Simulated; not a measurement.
# Electrostatic potential of three layers of 1T-ZnBr₂

Three layers of 1T-ZnBr₂ between vacuum on both sides (PBE-D3(BJ), 18 × 18 k-points in the plane). The curve is the electrostatic potential energy of an electron, averaged over planes parallel to the surface; zero is the valence edge.

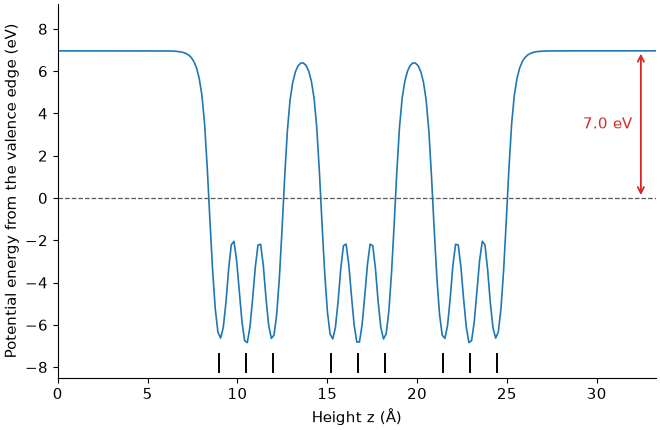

Away from the layers the potential is flat, and its height above the valence edge is the ionisation energy: 7.0 eV on both faces. The ticks at the foot mark the nine atomic layers, 15.4 Å from the first to the last. Near the atoms the curve depends on how their cores are smoothed; only its flat parts count here. PBE puts the valence edge too high as a rule, so measured ionisation energies tend to be larger. Whether such a sheet can be made isn't tested here.

Values given without a source come from calculations.

Run time: 25 s on 4 threads of Intel Xeon Platinum 8488C (Sapphire Rapids), shared host (SCF, bands and DOS, PBE-D3(BJ), ZnBr2, 9 atoms, k-mesh 18×18×1, cutoff 420 eV).
